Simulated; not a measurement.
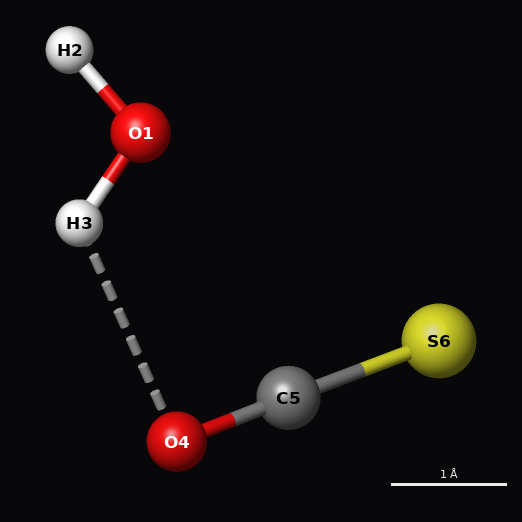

Two molecules or ions; the broken line marks their closest contact (measured against van der Waals radii). Geometry: a pair of rigid molecules at a changed separation. Program: an electronic-structure code.

**Which two species are they?**

H2O and COS (`O.O=C=S`).

**How long is the contact?**

H3···O4 is 2.32 Å.

Give the counterpoise-corrected interaction energy (kJ/mol, monomers kept as in the pair) with RHF-CCSD(T) (frozen core)/def2-TZVPPD; PBE-D4/def2-TZVPPD; ωB97M-V/def2-TZVPPD; r2SCAN-D4/def2-TZVPPD; PBE0-D4/def2-TZVPPD; B3LYP-D4/def2-TZVPPD.

```json
{"level": "RHF-CCSD(T) (frozen core)/def2-TZVPPD", "interaction energy (kJ/mol)": "−6.0"}
{"level": "PBE-D4/def2-TZVPPD", "interaction energy (kJ/mol)": "−6.5"}
{"level": "ωB97M-V/def2-TZVPPD", "interaction energy (kJ/mol)": "−7.1"}
{"level": "r2SCAN-D4/def2-TZVPPD", "interaction energy (kJ/mol)": "−7.6"}
{"level": "PBE0-D4/def2-TZVPPD", "interaction energy (kJ/mol)": "−6.6"}
{"level": "B3LYP-D4/def2-TZVPPD", "interaction energy (kJ/mol)": "−7.0"}
```

Cost: 18 timed runs behind this (inputs of 3 to 6 atoms) took 0.55 to 30 s of wall time each (median 1.3 s), on 4 threads of Arm Neoverse V2. Of these: PBE-D4/def2-TZVPPD (3 runs), 0.55 to 0.95 s each; CCSD(T)/def2-TZVPPD (3 runs), 6.5 to 30 s each. This isn't a like-for-like benchmark. The hosts were shared with other jobs. The program was a development build.
